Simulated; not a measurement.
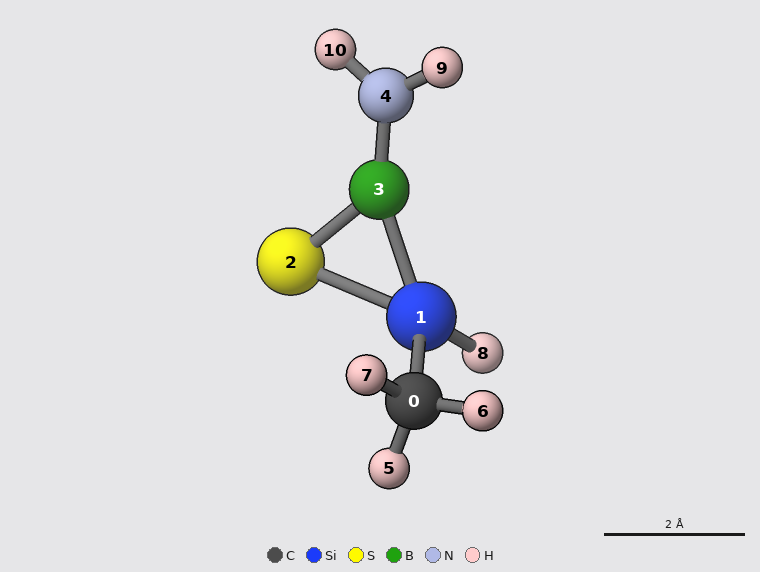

The picture shows the input geometry. Atoms are numbered from 0, in the order of the input.

Input:

```yaml
crystal:
  periodic: [false, false, false]
  atoms:
    - {symbol: C, position_ang: [-1.890683, 0.076490, 0.814639]}
    - {symbol: Si, position_ang: [-0.047252, 0.364629, 0.823038]}
    - {symbol: S, position_ang: [1.204177, -1.404067, 0.822123]}
    - {symbol: B, position_ang: [1.189318, -0.211495, -0.540096]}
    - {symbol: N, position_ang: [1.852111, -0.125841, -1.751087]}
    - {symbol: H, position_ang: [-2.235815, -0.254801, 1.796811]}
    - {symbol: H, position_ang: [-2.416301, 1.002849, 0.566304]}
    - {symbol: H, position_ang: [-2.155656, -0.682112, 0.076630]}
    - {symbol: H, position_ang: [0.332844, 1.353298, 1.865893]}
    - {symbol: H, position_ang: [1.712061, 0.635272, -2.391375]}
    - {symbol: H, position_ang: [2.520596, -0.811223, -2.062079]}
basis:
  gaussian: {orbitals: "6-31G*"}
hamiltonian: {xc: {name: BLYP}}
md: {timestep: 0.5 fs, n_steps: 30, ensemble: nvt_nose_hoover, temperature: 700, initial_velocities: maxwell_boltzmann, seed: 569}
```

It was started with:

```sh
dft run in.yaml --threads 4 --pin off --events-out ev --progress --plain --max-ram 10444MiB
```

Output (its end):

```
mean field -22012.60943248 eV, -808.9484759610 hartree, gradient 1.5e-5 eV, S^2 0.000000; 1 other end points of the search recorded, 0 dependent functions left out
the calculation of the forces begins
reference -22012.60977450 eV, -808.9484885301 hartree; 27, 27 occupied and 68, 68 virtual orbitals, 1168 factors
md step    30: t =    15.00 fs  T =   344.9 K  F+E_penalty+E_count = -22012.60943248 eV  E_kin = 0.401232 eV  conserved = -22012.21133866 eV  (30 SCF iters)
Total energy: -22012.60977450 eV, -808.9484885301 hartree
Atom 0 at    -1.843979    -0.004054     0.819838 Å, force    -2.588644     2.545478     0.808005 eV/Å
Atom 1 at    -0.049789     0.400938     0.847860 Å, force     0.766781    -0.450064    -0.061149 eV/Å
Atom 2 at     1.186560    -1.412581     0.814993 Å, force     0.684925    -0.260954     0.158382 eV/Å
Atom 3 at     1.222837    -0.177199    -0.543437 Å, force    -1.197853     0.038642     1.123388 eV/Å
Atom 4 at     1.831317    -0.146788    -1.770016 Å, force     1.169006     0.144430    -1.632293 eV/Å
Atom 5 at    -2.557018    -0.212030     1.714313 Å, force     1.572339    -0.186051    -0.929487 eV/Å
Atom 6 at    -2.236984     1.068737     0.538217 Å, force     0.195333    -1.381802    -0.003386 eV/Å
Atom 7 at    -2.082193    -0.640115    -0.021178 Å, force    -0.255571    -0.474814    -0.378953 eV/Å
Atom 8 at     0.308363     1.407613     1.869606 Å, force     0.041903     0.214358     0.301046 eV/Å
Atom 9 at     1.725689     0.567350    -2.515879 Å, force     0.011162    -0.407376     0.733759 eV/Å
Atom 10 at     2.603833    -0.806096    -1.960811 Å, force    -0.399380     0.218153    -0.119311 eV/Å
Dipole moment:    -0.058594     0.331297    -0.538409 e Å
```

The run converged.

The run behind this (11 atoms in its input) took 32 s (wall time) on 4 threads (processor not recorded). The program was a development build.
